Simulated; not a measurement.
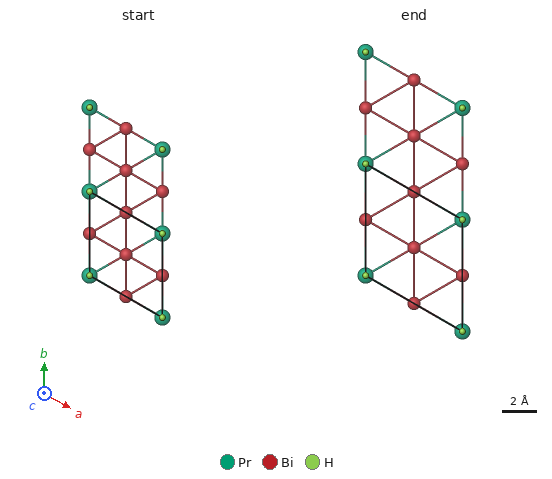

The structure of a crystal of PrBi$_{3}$H (a generated structure, set up in P6/mmm) (coarse preliminary run) before (left) and after (right) a relaxation, at one scale.

A ball-and-stick model of the cell of the calculation, repeated 1 × 2 × 1 with one cell outlined, seen along the c axis.

Computed with DFT PBE, scalar-relativistic, plane waves, PAW; 4f electrons in the core of a trivalent norm-conserving potential. Settings: plane-wave cutoff 660 eV; k-point mesh 6 × 6 × 4; occupations gaussian; smearing width 0.1 eV; no spin polarisation; cell and atoms relaxed; force threshold 0.04 eV/Å; at most 70 steps.

Question: What changed between the two?

Answer: After 14 accepted moves (16 points after the start) the energy has fallen by 25.034 eV per cell of the calculation. All forces vanish by symmetry, so only the cell relaxes. The pressure goes from 73.46 to 0.27 GPa. The SCF was repeated twice at an unchanged geometry on a basis and grid sized afresh for the cell, which shifted the energy by 0.140 eV per cell of the calculation at most. The atoms keep their places relative to the cell (all moves are under 0.005 Å). Cell: a = b 5.024 → 6.681 Å (+33.0 %), c 7.344 → 4.292 Å (−41.6 %). Volume +3.3 %. Some distances before and after: H–Pr 3.672 → 2.146 Å, Bi–Bi 2.512 → 3.340 Å, Bi–Pr 2.512 → 3.340 Å. New near contacts form, among them: H–Pr (3.67 → 2.15 Å). The space group stays P6/mmm (No. 191).

The PBE cell relaxation behind this (5 atoms in its input) needed 3.7 min of wall time on one thread of Arm Neoverse V2, with a peak memory of 0.56 GiB. The command was `dft run input.yaml --threads 1 --pin off --max-ram 2560MiB --backend cpu --events-out ev --progress --plain --runs-dir out`. The host was shared, so the time is rough. The program was a development build.
